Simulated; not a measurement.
# P: single-point calculation

P (Fm-3m, 1 atom in the cell), computed with DFT, PBE, all-electron PAW with datasets made for the crystal, scalar-relativistic, no spin polarisation.

Its volume is 0.95 times that of the source entry. It belongs to a series of runs on one base structure; here: volume scaled by 0.95, crystal datasets. Figures and captions count atoms from 1; the log counts them from 0 in places.

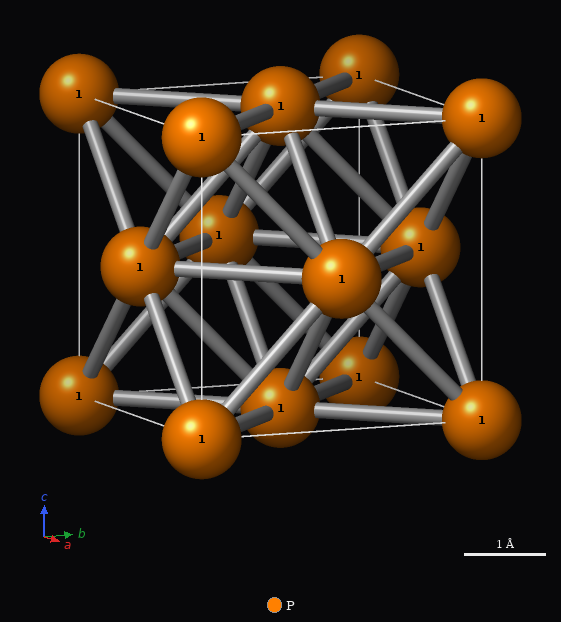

*The structure (ball-and-stick view of the cell 4 times as large as that of the calculation, set on its symmetry axes, seen slightly off an axis; atoms are numbered from 1 in the order of the input).*

Near neighbours in the crystal (not all of them lie inside the picture): P has 12 P at 2.69 Å.

**Input**
```yaml
crystal:
  lattice:
    - [0.0, 1.9049616435, 1.9049616435]
    - [1.9049616435, 0.0, 1.9049616435]
    - [1.9049616435, 1.9049616435, 0.0]
  atoms:
    - { symbol: P, position: [0.0, 0.0, 0.0] }
kpoints:
  mp_grid: { grid: [18, 18, 18] }
scf:
  occupations: { method: fermi_dirac, width: 0.1 }
hamiltonian:
  xc: pbe
  pseudopotentials: { kind: all_electron, datasets: crystal }
output:
  forces: true
  stress: true
  eigenvalues: true
```

Launched with:
```bash
dft run input.yaml --threads 1 --pin off --max-ram 2048MiB --backend cpu --events-out ev --progress --plain --runs-dir out
```

**What the program printed**
```
hamiltonian.pseudopotentials.datasets: crystal makes datasets for this crystal and solves the spheres of its atoms anew in each pass: cutoff 220.0 eV, the density's 880.0 eV; recipe 8a5f5e84448e.33, for an error of 0.50 meV an atom under PBE, 0.5 meV for the cell; an energy difference from a run of another recipe may be off by several times the error for the cell, under r2SCAN by more, where some 0.1 meV an atom stays at smaller errors; P in spheres of 1.344 Å, 5 of its electrons in bands
Engine: dft, aarch64-unknown-linux-gnu
Pseudopotentials: kind: all_electron
Pseudopotential: P, paw, valence charge 5, recommended cutoff 220 eV (normal), crystal/all_electron/pbe/scalar/gaussian/P, Koelling and Harmon's equation, gaussian nucleus
Functional definition: PBE
  parameter kappa = 0.804
  parameter beta = 0.06672455060314922
  exchange = pbe_x(kappa = kappa, mu = beta*pi^2/3)
  correlation = pbe_c(beta = beta)
Crystal: 1 atoms, lattice volume = 13.826 Å³
Basis set: ecut = 220 eV, 113 PW (Γ), exchange–correlation on 30×30×30 points (8 copies of the dense FFT grid, shifted against one another)
Bands: 7, of which v1, the nominal top of the filled ones, is band 3 counted from 1 (2 counted from 0)
Symmetry: 48 space group operations
Space group: Fm-3m (ITA 225), of the structure as read, at distance tolerance 2.4e-5 Å
k-points: 195 of 5832
Non-local potential: P, projectors of the file, l = 0: 1, l = 1: 1
PAW form: soft (Blöchl's): semilocal exchange-correlation on the pseudo side does not see the compensation charge
PAW one-centre angular grid: P, 110 points (default); XC on its mesh's 1985 points in the sphere
Initial density: superposition of atomic densities (neutral atoms: chi_scale 0, normalization atom)
Initial wavefunctions: pseudopotential atomic-orbital guess
Functional: x = pbe(κ = 0.804, μ = 0.2195149727645171), c = pbe(β = 0.06672455060314922)
iter 1 solved again at ethr=1.05e-4 eV; its pass at ethr=1.00e-1 eV (dr2=5.27e-3 eV) is discarded
SCF iter   1: F=—  HF=-9308.121423 eV  |F-HF|=—  |Δ(HF+E_count)|=         —  Δρ=1.37e-2  dr2=1.72e-2  ethr=1.05e-4  ⟨swp⟩=4.2  Hψ=9707  notcnv=0
preconditioner: auto → none  [metal: Δε(μ)=0.012 eV  Ē_g=16.055 eV  σ=0.100 eV  W_gap=0.03  n_scr=0 (ndim 8)  ℏωp=22.3 eV  f_vac=0.000  D(μ)=0.45/eV (n_scr^D=0)]
SCF iter   2: F=—  HF=-9308.122969 eV  |F-HF|=—  |Δ(HF+E_count)|=   1.55e-3  Δρ=6.01e-3  dr2=2.84e-3  ethr=1.05e-4  ⟨swp⟩=2.6  Hψ=2357  notcnv=0
iter 3 solved again at ethr=7.67e-8 eV; its pass at ethr=5.69e-5 eV (dr2=3.84e-6 eV) is discarded
SCF iter   3: F=—  HF=-9308.125221 eV  |F-HF|=—  |Δ(HF+E_count)|=   2.25e-3  Δρ=2.17e-4  dr2=3.62e-6  ethr=7.67e-8  ⟨swp⟩=2.6  Hψ=6567  notcnv=0  defer=1
SCF iter   4: F=—  HF=-9308.125203 eV  |F-HF|=—  |Δ(HF+E_count)|=   1.81e-5  Δρ=1.04e-4  dr2=9.36e-7  ethr=7.25e-8  ⟨swp⟩=3.0  Hψ=2406  notcnv=0
SCF iter   5: F=—  HF=-9308.125183 eV  |F-HF|=—  |Δ(HF+E_count)|=   1.94e-5  Δρ=1.80e-5  dr2=1.61e-8  ethr=1.87e-8  ⟨swp⟩=3.0  Hψ=2404  notcnv=0
SCF iter   6: F=-9308.125183 eV  HF=-9308.125183 eV  |F-HF|=1.48e-8  |Δ(HF+E_count)|=   4.51e-7  Δρ=2.78e-6  dr2=8.65e-10  ethr=3.21e-10  ⟨swp⟩=3.0  Hψ=2399  notcnv=0
SCF 1 converged in 6 iterations: F = -9308.125182 eV  dr2 = 8.65e-10
  Residual-converged pass: ⟨swp⟩=3.0  Hψ=2199  notcnv=0  max |occ|·‖R‖ = 3.6e-6 eV (tolerance 3.7e-6 eV)  dr2=6.63e-10  dr2_onsite=2.63e-8  max |Δocc| = 8.2e-10
  greatest PAW one-centre occupation: 0.835 electrons in one spin orbital (limit 2), on the P atom at site 0 (counted from 0), in its partial waves of l = 0
```

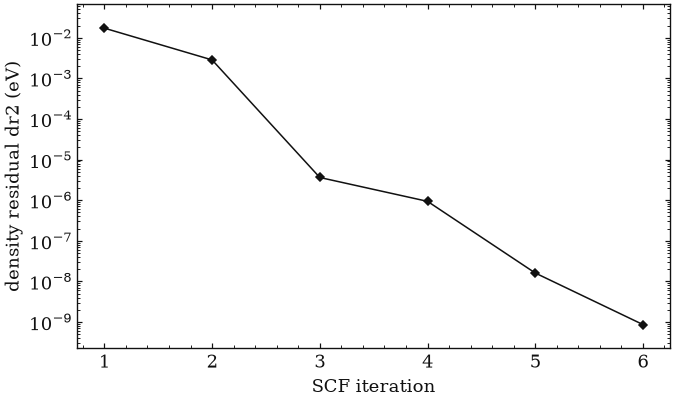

*Convergence of the self-consistent field: density residual dr2 against the SCF iteration.*

The residual falls at every step.

```
SCF converged after 6 iterations
Free energy (F): -9308.125182 eV
Harris-Foulkes:  -9308.125182 eV  (|F-HF|=1.48e-8)
Internal energy: -9308.109866 eV  (E = F + TS)
E sigma→0 (E₀):  -9308.117524 eV
Entropy (-TS):   -0.015316 eV (-15.316 meV/atom)
Past the cutoff: the bands carry plane waves up to 1.75 times it, of which those up to 1.5 times it add -0.000041 eV an atom, each by itself; the spheres take 0.000038 eV an atom off the energy for waves past 1.75 times it
By the cutoff:   a pressure is off by up to 0.005 GPa (1.2 times the spheres' own share and the shells' term, over an atom's volume, and 0.004 GPa: a bound that held against runs at twice the plane waves)
Past the cutoffs: a stress includes 0.0003 GPa for waves and charges beyond them, in addition to the slope of what the spheres take
In the spheres:  the bands' charges fall short by 3.4e-8 e at most (sound up to 1e-3)
Fermi energy:    13.428723 eV
--- Per-component energies (eV) ---
  E_band       = 33.753271
  E_kinetic    = 73.237676
  E_local      = 26.130547  (includes V_loc(G=0)·N_el)
  E_nonlocal   = -6.970799
  E_hartree    = 2.963890
  E_xc         = -55.493745
  E_vxc        = -72.192025  (∫ρ·V_xc dr)
  E_paw        = -9302.516078  (= ΣΔE_a)
  E_vpaw       = -163.525596  (= ΣTr[D̂ρ^β])
  E_ewald      = -216.606686
  E_smearing   = -0.015316  (= −TS)
  E_closure    = 171.145328  (closes the sum)
  Σ components = -9308.125182   (vs F -9308.125182, Δ=0.00e0)
  The terms above E_closure are by the made datasets' own strengths, without shells solved beside the bands.
--- Forces (eV/Å), atoms counted from 1 ---
  atom   1  P     -0.00000000     0.00000000    -0.00000000
  max |Σ_I F_I| component: 1.54e-33 eV/Å
--- Stress (GPa, compression-positive) ---
        5.324450      -0.000000      -0.000000
       -0.000000       5.324450      -0.000000
       -0.000000      -0.000000       5.324450
  P = ⅓ Tr σ = 5.3244 GPa (53.244 kbar)
--- Band table (eV; the first three rows and the last of 195) ---
  k-point 0: bands = ["-3.4720", "20.6736", "20.6736", "20.6736", "24.7621"]
  k-point 1: bands = ["-3.3822", "19.8409", "20.5176", "20.5176", "24.9195"]
  k-point 2: bands = ["-3.1131", "18.0000", "20.1514", "20.1514", "25.0278"]
  k-point 194: bands = ["6.3739", "8.1880", "9.2046", "10.7275", "24.9480"]
```

**Results in brief**

- outcome: converged
- space group (tolerance 0.01 Å): Fm-3m (225)
- electrons in bands (core shells apart): 5
- free energy: −9308.1252 eV
- Fermi energy: 13.429 eV
- pressure: 5.32 GPa
- largest force (length of the vector): under 0.001 eV/Å
- hardware: 1 thread of Arm Neoverse V1, 24 GiB of memory available, shared host
- wall time: 3.8 s
- peak memory: 0.27 GiB

**Notes**

The cell is under a pressure of 5.3 GPa at this level, so it is not at its equilibrium volume.
